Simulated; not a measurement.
**ZrB2/SiC/HfB2: conductance for both polarities**

Aim: does the conductance of ZrB2/SiC/HfB2 change when the barrier's polarity is reversed? The lower electrode is ZrB2 AlB2(0001), the upper one HfB2 AlB2(0001); the barrier is SiC wurtzite(0001) (whole bilayers). In the first transport cell, after relaxation, the nearest pair of electrode and barrier is Zr–C at 2.22 Å, along the normal, at the lower face and Hf–Si at 2.89 Å, along the normal, at the upper one. All share a net of side 3.09 Å, which strains the lower electrode by -2.8 %, the upper one by -1.9 % and the barrier by +0.0 %, against typed lattice constants near PBE's. The first steps treat the bulk electrodes alone.

Calculated with an electronic-structure code; PBE DFT, plane waves, PAW files, in the first sound run; inputs show where later runs differ.

## 1. Set-up

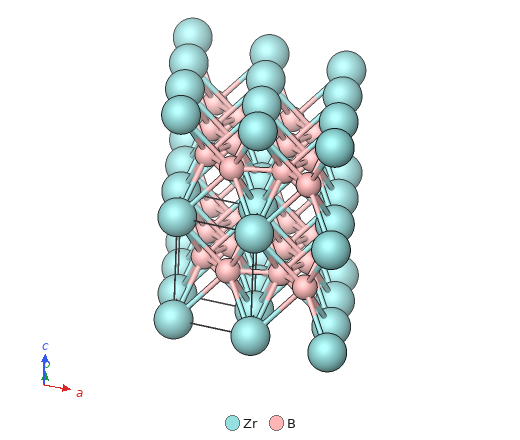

The starting structure, seen slightly off an axis (zirconium light teal, boron pink). 2×3×2 cells are drawn. Some periodic images of atoms are drawn too.

## 2. Layer spacing of the electrode, electrode ZrB2 AlB2(0001)

The electrode is held to the junction's net and relaxed along the normal; its spacing is used for the ideal lead layers.

The input, input.yaml:

```yaml
crystal:
  lattice:
    - [3.09, 0.0, 0.0]
    - [-1.545, 2.6760184977, 0.0]
    - [0.0, 0.0, 3.6203301887]
  atoms:
    - { symbol: Zr, position: [0.0, 0.0, 0.0] }
    - { symbol: B, position: [0.3333333333, 0.6666666667, 0.5] }
    - { symbol: B, position: [0.6666666667, 0.3333333333, 0.5] }
kpoints:
  mp_grid: { grid: [12, 12, 9] }
scf:
  occupations: { method: fermi_dirac, width: 0.1 }
  max_iter: 150
hamiltonian:
  xc: pbe
relax:
  f_tol: 0.01
  max_steps: 40
  cell: { fix: [a, b, angles] }
```

The run is started by

```
> dft run input.yaml --threads 4 --pin off --max-ram 10240MiB --backend cpu --events-out ev --progress --plain --runs-dir out
```

Numbers of over 12 decimals in the logs are rounded to 6 here.

The program printed:

```text
Engine: dft, aarch64-unknown-linux-gnu
Pseudopotentials: kind: paw
Pseudopotential: Zr, paw, valence charge 12, recommended cutoff 420 eV (normal), Zr.paw
Pseudopotential: B, paw, valence charge 3, recommended cutoff 420 eV (normal), B.paw
Functional definition: PBE
  parameter kappa = 0.804
  parameter beta = 0.066725
  exchange = pbe_x(kappa = kappa, mu = beta*pi^2/3)
  correlation = pbe_c(beta = beta)
Crystal: 3 atoms, lattice volume = 29.936 Å³
Basis set: ecut = 420 eV, 565 PW (Γ), exchange–correlation on 48×48×50 points (8 copies of the dense FFT grid, shifted against one another)
Bands: 13, of which v1, the nominal top of the filled ones, is band 9 counted from 1 (8 counted from 0)
Symmetry: 24 space group operations
Space group: P6/mmm (ITA 191), of the structure as read, at distance tolerance 3.1e-5 Å
k-points: 95 of 1296
Non-local potential: Zr, projectors of the file, l = 0: 3, l = 1: 2, l = 2: 2, l = 3: 2
Non-local potential: B, projectors of the file, l = 0: 2, l = 1: 2, l = 2: 1
PAW form: soft (Blöchl's): semilocal exchange-correlation on the pseudo side does not see the compensation charge
PAW one-centre angular grid: Zr, 590 points (default); XC on 64 Gauss nodes
PAW one-centre angular grid: B, 110 points (default); XC on 64 Gauss nodes
Initial density: superposition of atomic densities (neutral atoms: chi_scale 0, normalization atom), corrected by the library's trained network
Initial wavefunctions: pseudopotential atomic-orbital guess
Functional: x = pbe(κ = 0.804, μ = 0.219515), c = pbe(β = 0.066725)
SCF iter   1: F=—  HF=-4498.652664 eV  |F-HF|=—  |Δ(HF+E_count)|=         —  Δρ=1.20e-3  dr2=1.97e-4  ethr=1.77e-3  ⟨swp⟩=4.9  Hψ=6033  notcnv=0
preconditioner: auto → none  [insulator: Δε(μ)=0.375 eV  Ē_g=17.016 eV  σ=0.100 eV  W_gap=0.52  n_scr=8 (ndim 8)  ℏωp=27.1 eV  f_vac=0.000  D(μ)=0.25/eV (n_scr^D=0)  ε∞_Penn≈3.5]
SCF iter   2: F=—  HF=-4498.652638 eV  |F-HF|=—  |Δ(HF+E_count)|=   2.63e-5  Δρ=5.46e-4  dr2=4.35e-5  ethr=1.09e-6  ⟨swp⟩=2.1  Hψ=2790  notcnv=0
SCF iter   3: F=—  HF=-4498.652665 eV  |F-HF|=—  |Δ(HF+E_count)|=   2.72e-5  Δρ=1.24e-4  dr2=2.16e-6  ethr=2.42e-7  ⟨swp⟩=2.6  Hψ=2128  notcnv=0
SCF iter   4: F=—  HF=-4498.652666 eV  |F-HF|=—  |Δ(HF+E_count)|=   8.03e-7  Δρ=4.24e-5  dr2=1.92e-7  ethr=1.20e-8  ⟨swp⟩=2.9  Hψ=2110  notcnv=0
iter 5 did not close the SCF: its close was put off for the readings that it lacked (scf_convergence_deferred on its scf_iter line)
SCF iter   5: F=-4498.652666 eV  HF=-4498.652666 eV  |F-HF|=2.32e-9  |Δ(HF+E_count)|=   2.02e-7  Δρ=3.56e-6  dr2=3.46e-9  ethr=1.07e-9  ⟨swp⟩=2.0  Hψ=2087  notcnv=0
SCF iter   6: F=-4498.652666 eV  HF=-4498.652666 eV  |F-HF|=5.46e-11  |Δ(HF+E_count)|=  7.90e-10  Δρ=6.06e-7  dr2=7.63e-11  ethr=1.92e-11  ⟨swp⟩=1.7  Hψ=3746  notcnv=0
SCF 1 converged in 6 iterations: F = -4498.652666 eV  dr2 = 7.63e-11
  greatest PAW one-centre occupation: 0.996 electrons in one spin orbital (limit 2), on the Zr atom at site 0 (counted from 0), in its partial waves of l = 0
relax step   1: F+E_penalty+E_count = -4498.65266603 eV  Δ(F+E_penalty+E_count) = +0.000e0 eV  max|allowed force component| = 1.789e-16 eV/Å  Δτ_max = 0.0000 Å  P = +8.497 GPa  Ω = 29.936 Å³  fix = [a, b, alpha, beta, gamma]  reactions: a +14.407, b +14.407 GPa  (6 SCF iters, dr2 threshold 1.00e-7 eV, accepted)
Crystal: 3 atoms, lattice volume = 29.548 Å³
Basis set: ecut = 420 eV, 563 PW (Γ), exchange–correlation on 48×48×50 points (8 copies of the dense FFT grid, shifted against one another)
Initial density: handed on by an earlier stage of this run
Initial wavefunctions: those handed on with the density
iter 1 solved again at ethr=6.33e-6 eV; its pass at ethr=3.10e-3 eV (dr2=1.14e-3 eV) is discarded
SCF iter   1: F=—  HF=-4498.654333 eV  |F-HF|=—  |Δ(HF+E_count)|=         —  Δρ=1.49e-3  dr2=1.07e-3  ethr=6.33e-6  ⟨swp⟩=1.9  Hψ=8335  notcnv=0
preconditioner: auto → none  [metal: Δε(μ)=0.045 eV  Ē_g=17.093 eV  σ=0.100 eV  W_gap=0.11  n_scr=8 (ndim 8)  ℏωp=27.3 eV  f_vac=0.000  D(μ)=0.23/eV (n_scr^D=0)]
SCF iter   2: F=—  HF=-4498.654048 eV  |F-HF|=—  |Δ(HF+E_count)|=   2.84e-4  Δρ=5.24e-4  dr2=7.63e-5  ethr=5.95e-6  ⟨swp⟩=2.2  Hψ=1532  notcnv=0
SCF iter   3: F=—  HF=-4498.654028 eV  |F-HF|=—  |Δ(HF+E_count)|=   2.02e-5  Δρ=1.18e-4  dr2=2.03e-6  ethr=4.24e-7  ⟨swp⟩=2.1  Hψ=1520  notcnv=0
iter 4 did not close the SCF: its close was put off for the readings that it lacked (scf_convergence_deferred on its scf_iter line)
SCF iter   4: F=-4498.654028 eV  HF=-4498.654028 eV  |F-HF|=6.09e-9  |Δ(HF+E_count)|=   8.40e-8  Δρ=1.11e-5  dr2=2.50e-8  ethr=1.13e-8  ⟨swp⟩=2.2  Hψ=1880  notcnv=0
iter 5 did not close the SCF: its close was put off for the readings that it lacked (scf_convergence_deferred on its scf_iter line)
SCF iter   5: F=-4498.654028 eV  HF=-4498.654028 eV  |F-HF|=1.79e-10  |Δ(HF+E_count)|=   2.55e-9  Δρ=1.06e-6  dr2=3.22e-10  ethr=1.39e-10  ⟨swp⟩=2.1  Hψ=1799  notcnv=0
SCF iter   6: F=-4498.654028 eV  HF=-4498.654028 eV  |F-HF|=3.64e-12  |Δ(HF+E_count)|=  1.64e-11  Δρ=2.04e-7  dr2=9.38e-12  ethr=1.79e-12  ⟨swp⟩=1.0  Hψ=3575  notcnv=0
SCF 2 converged in 6 iterations: F = -4498.654028 eV  dr2 = 9.38e-12
relax step   2: F+E_penalty+E_count = -4498.65402818 eV  Δ(F+E_penalty+E_count) = -1.362e-3 eV  max|allowed force component| = 1.295e-16 eV/Å  Δτ_max = 0.0000 Å  P = +11.791 GPa  Ω = 29.548 Å³  energy of the carried Pulay correction = +5.218e-4 eV  fix = [a, b, alpha, beta, gamma]  reactions: a +16.330, b +16.330 GPa  (6 SCF iters, dr2 threshold 3.00e-7 eV, accepted)
Crystal: 3 atoms, lattice volume = 29.723 Å³
iter 1 solved again at ethr=1.26e-6 eV; its pass at ethr=3.10e-3 eV (dr2=2.26e-4 eV) is discarded
SCF iter   1: F=—  HF=-4498.655289 eV  |F-HF|=—  |Δ(HF+E_count)|=         —  Δρ=6.80e-4  dr2=2.29e-4  ethr=1.26e-6  ⟨swp⟩=2.0  Hψ=8189  notcnv=0
preconditioner: auto → none  [metal: Δε(μ)=0.037 eV  Ē_g=9.005 eV  σ=0.100 eV  W_gap=0.09  n_scr=8 (ndim 8)  ℏωp=21.5 eV  f_vac=0.000  D(μ)=0.24/eV (n_scr^D=0)]
SCF iter   2: F=—  HF=-4498.655229 eV  |F-HF|=—  |Δ(HF+E_count)|=   5.98e-5  Δρ=2.35e-4  dr2=1.56e-5  ethr=1.26e-6  ⟨swp⟩=2.2  Hψ=1552  notcnv=0
SCF iter   3: F=—  HF=-4498.655225 eV  |F-HF|=—  |Δ(HF+E_count)|=   4.17e-6  Δρ=5.46e-5  dr2=4.82e-7  ethr=8.69e-8  ⟨swp⟩=2.1  Hψ=1511  notcnv=0
iter 4 did not close the SCF: its close was put off for the readings that it lacked (scf_convergence_deferred on its scf_iter line)
SCF iter   4: F=-4498.655225 eV  HF=-4498.655225 eV  |F-HF|=3.33e-9  |Δ(HF+E_count)|=   4.20e-8  Δρ=5.81e-6  dr2=8.51e-9  ethr=2.68e-9  ⟨swp⟩=2.2  Hψ=2023  notcnv=0
iter 5 did not close the SCF: its close was put off for the readings that it lacked (scf_convergence_deferred on its scf_iter line)
SCF iter   5: F=-4498.655225 eV  HF=-4498.655225 eV  |F-HF|=1.18e-11  |Δ(HF+E_count)|=  2.27e-11  Δρ=5.23e-7  dr2=4.99e-11  ethr=4.73e-11  ⟨swp⟩=2.1  Hψ=1748  notcnv=0
SCF iter   6: F=-4498.655225 eV  HF=-4498.655225 eV  |F-HF|=3.64e-12  |Δ(HF+E_count)|=  1.46e-11  Δρ=1.17e-7  dr2=3.81e-12  ethr=1.00e-12  ⟨swp⟩=1.0  Hψ=2947  notcnv=0
SCF 3 converged in 6 iterations: F = -4498.655225 eV  dr2 = 3.81e-12
relax step   3: F+E_penalty+E_count = -4498.65522462 eV  Δ(F+E_penalty+E_count) = -1.196e-3 eV  max|allowed force component| = 1.974e-16 eV/Å  Δτ_max = 0.0000 Å  P = +10.278 GPa  Ω = 29.723 Å³  energy of the carried Pulay correction = +2.865e-4 eV  fix = [a, b, alpha, beta, gamma]  reactions: a +15.448, b +15.448 GPa  (6 SCF iters, dr2 threshold 3.00e-7 eV, accepted)
[...]
relax step   4: F+E_penalty+E_count = -4498.65523064 eV  Δ(F+E_penalty+E_count) = -6.020e-6 eV  max|allowed force component| = 1.665e-16 eV/Å  Δτ_max = 0.0000 Å  P = +10.311 GPa  Ω = 29.719 Å³  energy of the carried Pulay correction = +2.917e-4 eV  fix = [a, b, alpha, beta, gamma]  reactions: a +15.467, b +15.467 GPa  (6 SCF iters, dr2 threshold 9.63e-9 eV, accepted)
Initial wavefunctions: pseudopotential atomic-orbital guess (no wavefunctions were taken with the density)
iter 1 solved again at ethr=5.40e-8 eV; its pass at ethr=3.10e-3 eV (dr2=9.72e-6 eV) is discarded
SCF iter   1: F=—  HF=-4498.654927 eV  |F-HF|=—  |Δ(HF+E_count)|=         —  Δρ=2.44e-5  dr2=1.92e-8  ethr=5.40e-8  ⟨swp⟩=3.1  Hψ=9542  notcnv=0
SCF iter   2: F=—  HF=-4498.654927 eV  |F-HF|=—  |Δ(HF+E_count)|=   4.91e-8  Δρ=1.25e-5  dr2=4.61e-9  ethr=1.07e-10  ⟨swp⟩=2.1  Hψ=2074  notcnv=0
SCF iter   3: F=—  HF=-4498.654927 eV  |F-HF|=—  |Δ(HF+E_count)|=   3.05e-8  Δρ=1.30e-6  dr2=1.67e-10  ethr=2.56e-11  ⟨swp⟩=2.0  Hψ=1716  notcnv=0
iter 4 did not close the SCF: its close was put off for the readings that it lacked (scf_convergence_deferred on its scf_iter line)
SCF iter   4: F=-4498.654927 eV  HF=-4498.654927 eV  |F-HF|=1.82e-12  |Δ(HF+E_count)|=  2.21e-10  Δρ=1.46e-7  dr2=3.37e-12  ethr=1.00e-12  ⟨swp⟩=2.1  Hψ=1990  notcnv=0
iter 5 did not close the SCF: its close was put off for the readings that it lacked (scf_convergence_deferred on its scf_iter line)
SCF iter   5: F=-4498.654927 eV  HF=-4498.654927 eV  |F-HF|=2.73e-12  |Δ(HF+E_count)|=    0.00e0  Δρ=2.37e-8  dr2=1.32e-13  ethr=1.00e-12  ⟨swp⟩=1.0  Hψ=1235  notcnv=0
iter 6 did not close the SCF: its close was put off for the readings that it lacked (scf_convergence_deferred on its scf_iter line)
SCF iter   6: F=-4498.654927 eV  HF=-4498.654927 eV  |F-HF|=9.09e-13  |Δ(HF+E_count)|=  2.73e-12  Δρ=2.00e-9  dr2=5.23e-16  ethr=1.00e-12  ⟨swp⟩=1.0  Hψ=1235  notcnv=0
iter 7 did not close the SCF: its close was put off for the readings that it lacked (scf_convergence_deferred on its scf_iter line)
SCF iter   7: F=-4498.654927 eV  HF=-4498.654927 eV  |F-HF|=0.00e0  |Δ(HF+E_count)|=  9.09e-13  Δρ=5.20e-10  dr2=6.56e-17  ethr=1.00e-12  ⟨swp⟩=1.0  Hψ=1235  notcnv=0
SCF iter   8: F=-4498.654927 eV  HF=-4498.654927 eV  |F-HF|=9.09e-13  |Δ(HF+E_count)|=    0.00e0  Δρ=1.57e-10  dr2=3.93e-18  ethr=1.00e-12  ⟨swp⟩=1.9  Hψ=3144  notcnv=0
SCF 5 converged in 8 iterations: F = -4498.654927 eV  dr2 = 3.93e-18
relax step   5: F+E_penalty+E_count = -4498.65492725 eV  Δ(F+E_penalty+E_count) = +3.034e-4 eV  max|allowed force component| = 1.480e-16 eV/Å  Δτ_max = 0.0000 Å  P = +10.300 GPa  Ω = 29.719 Å³  fix = [a, b, alpha, beta, gamma]  reactions: a +15.461, b +15.461 GPa  stress off target by 2.19e-2 GPa on what of the cell is left free  SCF on the basis re-selected at this cell (its energy is not comparable with the rows above)  (8 SCF iters)
basis re-selected at this cell: Δ(F+E_penalty+E_count) = +3.034e-4 eV, ΔP = -0.011 GPa vs the last step (what re-selecting the basis moved, of the pressure what is left beyond the Pulay correction that the steps carried, after the strain that the cell walked since its last selection, with what the two solves' SCF thresholds leave and, on support functions, any second-order correction that the steps lacked; it is no m [...]
SCF converged after 8 iterations
Free energy (F): -4498.654927 eV
Harris-Foulkes:  -4498.654927 eV  (|F-HF|=9.09e-13)
Internal energy: -4498.646936 eV  (E = F + TS)
E sigma→0 (E₀):  -4498.650932 eV
Entropy (-TS):   -0.007991 eV (-2.664 meV/atom)
Fermi energy:    16.367792 eV
--- Per-component energies (eV) ---
  E_band       = -15.349483
  E_kinetic    = 438.763258
  E_local      = -540.577152  (includes V_loc(G=0)·N_el)
  E_nonlocal   = 101.005849
  E_hartree    = 171.889536
  E_xc         = -230.069697
  E_vxc        = -272.812427  (∫ρ·V_xc dr)
  E_paw        = -3111.107908  (= ΣΔE_a)
  E_vpaw       = -85.508098  (= ΣTr[D̂ρ^β])
  E_aug_tail   = 0.000018  (compensation charges beyond the density's cutoff)
  E_ewald      = -1328.550839
  E_smearing   = -0.007991  (= −TS)
  E_closure    = 0.000000  (closes the sum)
  Σ components = -4498.654927   (vs F -4498.654927, Δ=0.00e0)
--- Forces (eV/Å), atoms counted from 1 ---
  atom   1  Zr    -0.00000000     0.00000000     0.00000000
  atom   2  B      0.00000000    -0.00000000     0.00000000
  atom   3  B      0.00000000     0.00000000     0.00000000
  max |Σ_I F_I| component: 3.70e-17 eV/Å
--- Stress (GPa, compression-positive) ---
       15.461182      -0.000000       0.000000
       -0.000000      15.461182       0.000000
        0.000000       0.000000      -0.021919
  P = ⅓ Tr σ = 10.3001 GPa (103.001 kbar)
--- Relaxed structure (4 steps of the walk, 4 accepted, 1 SCFs on fresh bases) ---
  F+E_penalty+E_count = -4498.65492725 eV   max|allowed force component| = 1.480e-16 eV/Å   (the final SCF, on the basis selected at the relaxed cell)
  cell:  # Å, volume = 29.7187 Å³
    - [3.090000, 0, 0.0]
    - [-1.545000, 2.676018, 0.0]
    - [0.0, 0.0, 3.594039]
  atoms:
    - { symbol: Zr, position: [0, 0, 0.0] }
    - { symbol: B, position: [0.333333, 0.666667, 0.5] }
    - { symbol: B, position: [0.666667, 0.333333, 0.5] }
```

Elapsed: 3.3 s, on 4 threads of Arm Neoverse V1, shared host; peak memory 0.36 GiB.

Relaxation path:

| step | energy less that of the first step (eV) | largest force component (eV/Å) | pressure (GPa) | volume (Å³) |
| --- | --- | --- | --- | --- |
| 1 | 0.0000 | 0.0000 | 8.50 | 29.94 |
| 2 | -0.0014 | 0.0000 | 11.79 | 29.55 |
| 3 | -0.0026 | 0.0000 | 10.28 | 29.72 |
| 4 | -0.0026 | 0.0000 | 10.31 | 29.72 |
| 5* | -0.0023 | 0.0000 | 10.30 | 29.72 |

Relaxation steps marked * repeat the geometry before them on a plane-wave basis chosen anew for their cell, so energy and pressure can jump there.

The run keeps the 24 symmetry operations that it works with, so distortions that break them were not tested.

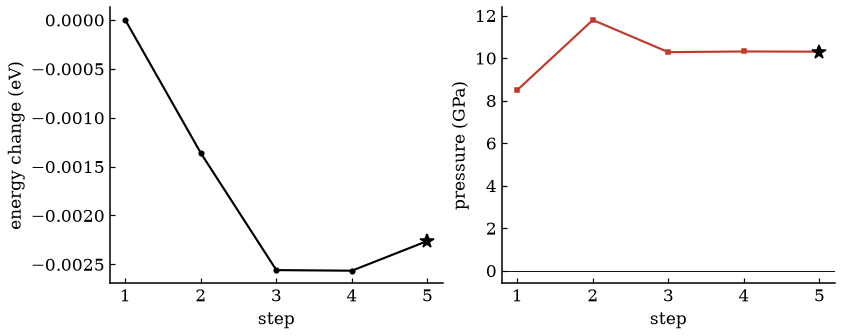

Energy and pressure along the relaxation. Stars mark steps on a basis chosen anew.

| conventional cell, symmetrised | before | after | change |
| --- | --- | --- | --- |
| a (Å) | 3.090 | 3.090 | +0.0 % |
| b (Å) | 3.090 | 3.090 | +0.0 % |
| c (Å) | 3.620 | 3.594 | -0.7 % |
| volume (Å³/atom) | 9.98 | 9.91 | -0.7 % |

The relaxed structure:

```xyz
3
Lattice="3.0900 0.0000 0.0000 -1.5450 2.6760 0.0000 0.0000 0.0000 3.5940" Properties=species:S:1:pos:R:3 pbc="T T T"
Zr    0.0000    0.0000    0.0000
B     0.0000    1.7840    1.7970
B     1.5450    0.8920    1.7970
```

This step gave:

- free energy: -4498.6549 eV
- Fermi energy: 16.37 eV
- pressure: 10.30 GPa

The cell shrank by 0.7 % in volume.

[end of part 1 of 7]

[Logs are printed without paths, hosts, clocks, repeated set-up lines and the standing remarks that a program may print on its own settings, such as how far it seeks lower states.]

[Hosts, paths, dates, database ids (printed as entryN), source tags and the programs' standing remarks are cut or masked in the printed files.]
